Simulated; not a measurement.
# Calculations on CH$_{5}$Cl$_{3}$Si

### Relaxation

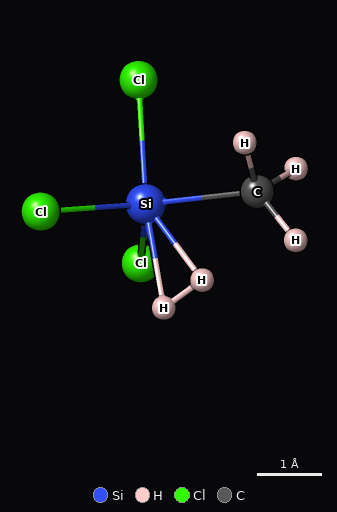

CH5Cl3Si (started from a transition state, displaced along its imaginary mode), before the relaxation. A ball-and-stick model, seen at a tilt.

All numbers below come from RKS PBE0-D4/def2-TZVP.

Input
```yaml
crystal:
  periodic: [false, false, false]
  atoms:
    - {symbol: Si, position_ang: [-0.445004, 0.720979, 0.003833]}
    - {symbol: H, position_ang: [-1.423782, -0.679859, -0.435983]}
    - {symbol: Cl, position_ang: [-1.015898, 1.394983, -1.864846]}
    - {symbol: Cl, position_ang: [-1.807084, 0.873626, 1.550289]}
    - {symbol: Cl, position_ang: [0.879325, 2.191623, 0.534894]}
    - {symbol: H, position_ang: [-0.699237, -0.921212, -0.302548]}
    - {symbol: C, position_ang: [0.889996, -0.727438, 0.097118]}
    - {symbol: H, position_ang: [1.640717, -0.387987, -0.610287]}
    - {symbol: H, position_ang: [0.750882, -1.813821, -0.097215]}
    - {symbol: H, position_ang: [1.230085, -0.650995, 1.124643]}
basis:
  gaussian: {orbitals: def2-TZVP}
hamiltonian: {xc: pbe0, dispersion: d4}
relax: {f_tol: 0.005, max_steps: 200}
```

Run as
```bash
dft run in.yaml --threads 8 --pin off --events-out ev --progress --plain --max-ram 19148MiB
```

**What does the optimiser find from here?**

After 23 accepted moves (27 points after the start) the energy has fallen by 50.6 kcal/mol. The largest force component goes from 1.9 to 0.0042 eV/Å. The line search rejected the trial steps at points 11, 13, 18, 19 of the run, counted from 0. The forces were under the threshold at step 16 (counted from 0), but the run went on from there. The atom that moves furthest after the best rigid fit is H6 (1.99 Å). Largest moves by element: H 1.99 Å, Si 0.69 Å, Cl 0.66 Å, C 0.44 Å. Near-neighbour distances that change, for instance: Si1–H6 1.690 → 4.099 Å, H6–C7 1.650 → 3.890 Å, Si1–H2 1.765 → 3.661 Å, Si1–C7 1.972 → 1.840 Å. Bonds break, among them: Si1–H2 (1.76 → 3.66 Å), Si1–H6 (1.69 → 4.10 Å). Among the angles between lasting bonds that change: Si1–C7–H9 128.6° → 109.9°, Cl5–Si1–C7 94.4° → 110.7°, Cl3–Si1–Cl4 118.1° → 108.2°. Cost: 3 min on 8 threads of Intel Xeon @ 2.50GHz, on a shared host.

The structure at the end:

```xyz
10

Si    0.0781    1.1070    0.2213
H    -2.1163   -1.5235   -1.0702
Cl   -0.7744    1.3692   -1.6138
Cl   -1.4144    0.9406    1.5993
Cl    1.1703    2.7721    0.6584
H    -2.1703   -2.1857   -0.7293
C     1.1450   -0.3924    0.2319
H     1.9389   -0.2905   -0.5107
H     0.5475   -1.2749   -0.0050
H     1.5957   -0.5220    1.2179
```

The end point in the same view:

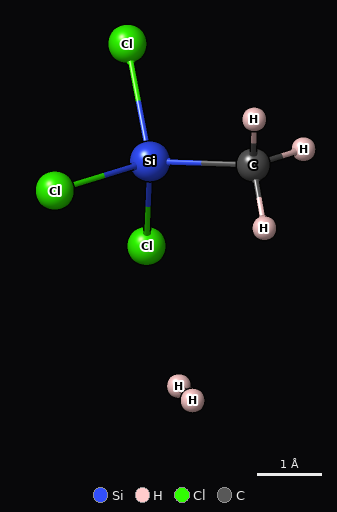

### Relaxation

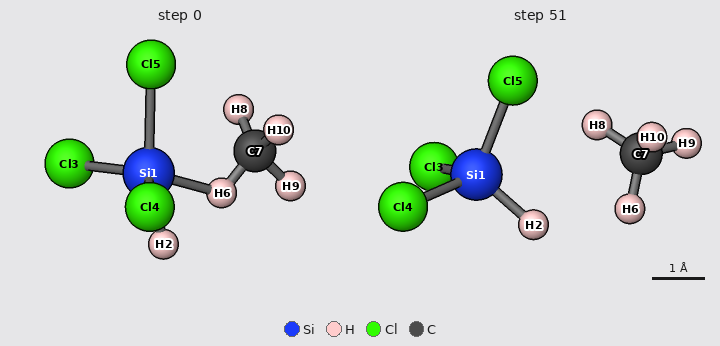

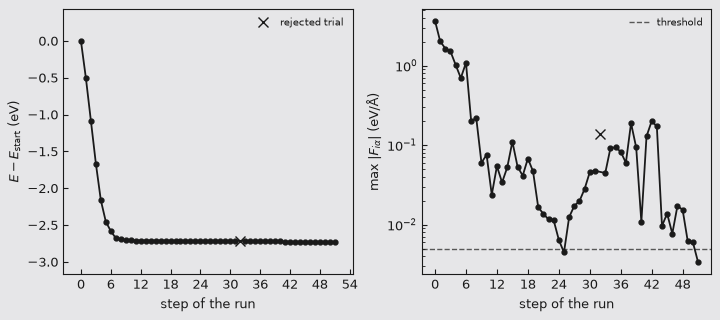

First and last geometry of a relaxation of CH5Cl3Si (started from a transition state, displaced along its imaginary mode), with the history of the run. Style: ball-and-stick. Shown at a tilt.

These are results of RKS PBE0-D4/def2-TZVP, not measurements. (force threshold 0.005 eV/Å; at most 200 steps)

**Read the history and describe the run.**

It converged. The largest move after the best rigid fit is that of Cl4, 2.06 Å. By element the largest moves are Cl 2.06 Å, H 1.31 Å, Si 0.95 Å, C 0.82 Å. Some distances before and after: Si1–H6 1.651 → 3.783 Å, Si1–C7 2.273 → 3.913 Å, Si1–Cl5 2.162 → 2.030 Å, H6–C7 1.042 → 1.090 Å. Bonds break, among them: Si1–H6 (1.65 → 3.78 Å). Bond angles that change, for instance: H2–Si1–Cl5 166.5° → 109.6°, H6–C7–H9 87.3° → 109.3°, Cl3–Si1–Cl4 131.4° → 109.3°. The energy falls by 2.731 eV in 50 accepted moves (51 points after the start). The largest force component goes from 3.7 to 0.0034 eV/Å. The line search rejected the trial step at point 32 of the run, counted from 0. The forces were under the threshold at step 25 (counted from 0), but the run went on from there.

### Reaction

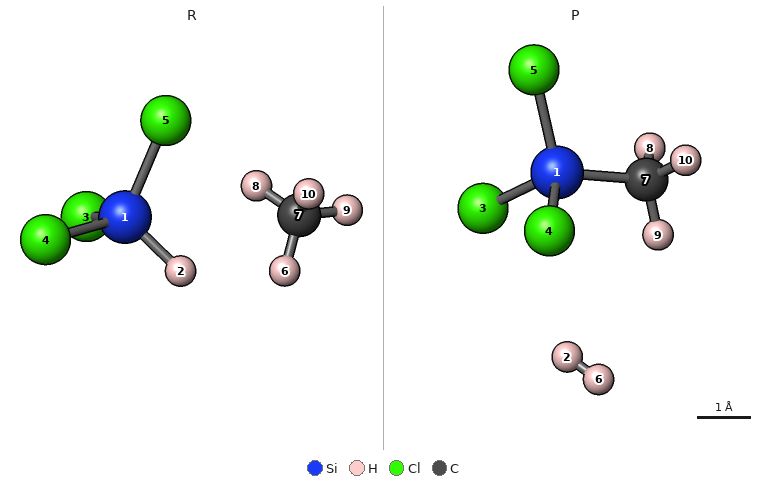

Reactant (R) and product (P) of one elementary step of CH5Cl3Si. Style: ball-and-stick. Shown from a free direction.

Stationary points at PBE0-D4/def2-TZVP, single-point energies with CCSD(T)/CBS, wB97X-V, r2SCAN0-D4, BLYP-D4, B97M-V, SPW92 (LDA) (def2-TZVPP where no basis is named). The energies are electronic, without zero-point or thermal terms, and both ends are the minima reached downhill from the saddle, with any fragments still in contact. CCSD(T)/CBS stands for a frozen-core estimate: MP2 correlation extrapolated from def2-TZVPP and def2-QZVPP, CCSD(T) minus MP2 from the smaller set.

R:
```xyz
10

Si   -1.2913    1.3937    0.3128
H    -1.5215    0.0068    0.7374
Cl   -1.0601    1.4598   -1.7030
Cl   -2.8842    2.5348    0.8449
Cl    0.3811    2.1121    1.2115
H     0.2967   -1.9575   -0.4341
C     1.2744   -1.5007   -0.2803
H     1.4061   -0.6776   -0.9821
H     2.0508   -2.2469   -0.4471
H     1.3480   -1.1246    0.7399
```

P:
```xyz
10

Si    0.0706    1.1077    0.2207
H    -2.1070   -1.5389   -1.0666
Cl   -0.7864    1.3630   -1.6134
Cl   -1.4188    0.9313    1.6009
Cl    1.1516    2.7806    0.6555
H    -2.1558   -2.2014   -0.7253
C     1.1481   -0.3842    0.2305
H     1.9402   -0.2770   -0.5132
H     0.5565   -1.2710   -0.0052
H     1.6010   -0.5101    1.2159
```

**Predict the saddle point between them and the barrier.**

Counted by bonded pieces, R holds CH₄ + SiHCl₃ and P holds CH₃Cl₃Si + H₂. From R over the saddle to P, bonds form: Si1–C7 (3.91 → 2.12 → 1.84 Å), H2–H6 (2.92 → 1.15 → 0.75 Å). Bonds break: Si1–H2 (1.47 → 1.62 → 3.66 Å), H6–C7 (1.09 → 1.34 → 3.89 Å). The saddle has one imaginary mode, 1361i cm⁻¹. With CCSD(T)/CBS the barrier is 76.9 kcal/mol from R and 74.3 kcal/mol from P, and P lies 2.6 kcal/mol above R.

| level | barrier from R (kcal/mol) | barrier from P (kcal/mol) | P less R (kcal/mol) |
| --- | --- | --- | --- |
| CCSD(T)/CBS | 76.9 | 74.3 | 2.6 |
| wB97X-V | 77.1 | 74.2 | 3.0 |
| r2SCAN0-D4 | 73.4 | 70.8 | 2.6 |
| BLYP-D4 | 74.3 | 71.6 | 2.7 |
| B97M-V | 73.4 | 70.3 | 3.1 |
| SPW92 (LDA) | 56.8 | 55.2 | 1.6 |

Against CCSD(T)/CBS, wB97X-V comes closest on the barrier from R (+0.2 kcal/mol) and SPW92 (LDA) misses most (−20.1 kcal/mol).

Saddle geometry:

```xyz
10

Si   -0.6016    0.7067   -0.0323
H    -1.5043   -0.5823   -0.4370
Cl   -1.0034    1.4360   -1.9067
Cl   -1.8272    0.9103    1.6000
Cl    0.8464    2.1257    0.5218
H    -0.4125   -0.8760   -0.2270
C     0.8904   -0.7966    0.0864
H     1.6090   -0.3905   -0.6227
H     0.7959   -1.8774   -0.1006
H     1.2074   -0.6558    1.1179
```

The saddle point in the same view, with dashed sticks for the bonds that form or break:

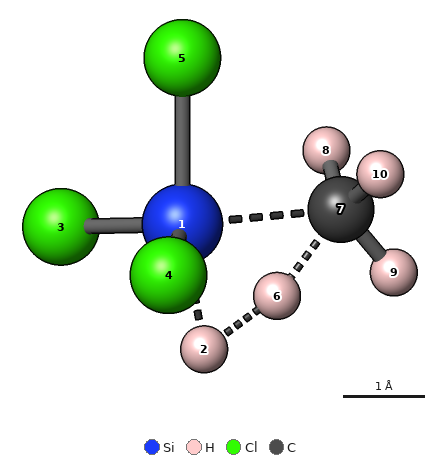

Limits of the set-up: the start holds two separate molecules, 2.9 Å apart at their closest, whose relative position is a soft coordinate.

### Path

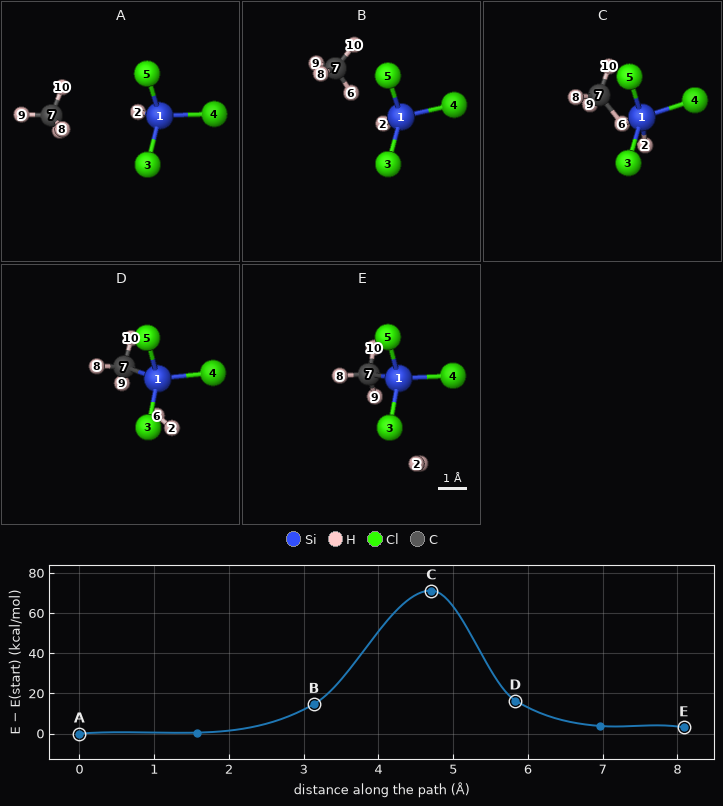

A nudged-elastic-band calculation for CH$_{5}$Cl$_{3}$Si, made up at the start of SiHCl₃ and CH₄. Images are numbered from 0 (start) to 6 (end). Frames A to E are images 0, 2, 3, 4, 6. Style: ball-and-stick. Shown at a tilt.

The calculation used RKS PBE0-D4/def2-SVP.

The input:
```yaml
crystal:
  periodic: [false, false, false]
  atoms:
    - {symbol: Si, position_ang: [-1.326731, 1.375113, 0.237407]}
    - {symbol: H, position_ang: [-1.526697, 0.004954, 0.726547]}
    - {symbol: Cl, position_ang: [-1.081990, 1.350537, -1.777788]}
    - {symbol: Cl, position_ang: [-2.950611, 2.501196, 0.703947]}
    - {symbol: Cl, position_ang: [0.321048, 2.176269, 1.111236]}
    - {symbol: H, position_ang: [0.346926, -1.968186, -0.337882]}
    - {symbol: C, position_ang: [1.312155, -1.480895, -0.199890]}
    - {symbol: H, position_ang: [1.429305, -0.689252, -0.939500]}
    - {symbol: H, position_ang: [2.107538, -2.215024, -0.325729]}
    - {symbol: H, position_ang: [1.369058, -1.054812, 0.801553]}
basis:
  gaussian: {orbitals: def2-SVP}
hamiltonian: {xc: pbe0, dispersion: d4}
neb:
  images: 5
  climbing: true
  max_iterations: 40
  initial_path: idpp
  final_atoms:
    - {symbol: Si, position_ang: [0.102739, 1.105724, 0.217724]}
    - {symbol: H, position_ang: [-2.158828, -1.483350, -1.041316]}
    - {symbol: Cl, position_ang: [-0.766288, 1.380920, -1.607729]}
    - {symbol: Cl, position_ang: [-1.376182, 0.972027, 1.613831]}
    - {symbol: Cl, position_ang: [1.232978, 2.749653, 0.637833]}
    - {symbol: H, position_ang: [-2.221896, -2.143618, -0.698252]}
    - {symbol: C, position_ang: [1.139648, -0.414671, 0.219222]}
    - {symbol: H, position_ang: [1.926463, -0.330112, -0.533003]}
    - {symbol: H, position_ang: [0.521951, -1.285590, -0.008500]}
    - {symbol: H, position_ang: [1.599415, -0.551086, 1.200089]}
```

Command:
```bash
dft run in.yaml --threads 8 --pin off --events-out ev --progress --plain --max-ram 19148MiB
```

> Read off the barrier and say what moves.

The energy climbs by 71.3 kcal/mol to image 3 and then falls by 68.2 kcal/mol, so the end point sits at +3.1 kcal/mol. Breaking: H6–C7 (1.09 → 1.35 at the top → 3.89 Å), Si1–H2 (1.47 → 1.64 at the top → 3.66 Å). Forming: H2–H6 (2.92 → 1.15 at the top → 0.75 Å), Si1–C7 (3.91 → 2.12 at the top → 1.84 Å). The band converged in 27 iterations. The largest component of the band force went from 4.3 to 0.047 eV/Å. The climbing image converged on the top of the path. The largest force component is 0.33 eV/Å at the start and 0.43 eV/Å at the end; unless such forces sit on atoms held in place, that end is no minimum, and the barrier measured from it can be far off.

Limits of the set-up: the start holds two separate molecules, 2.9 Å apart at their closest, whose relative position is a soft coordinate.
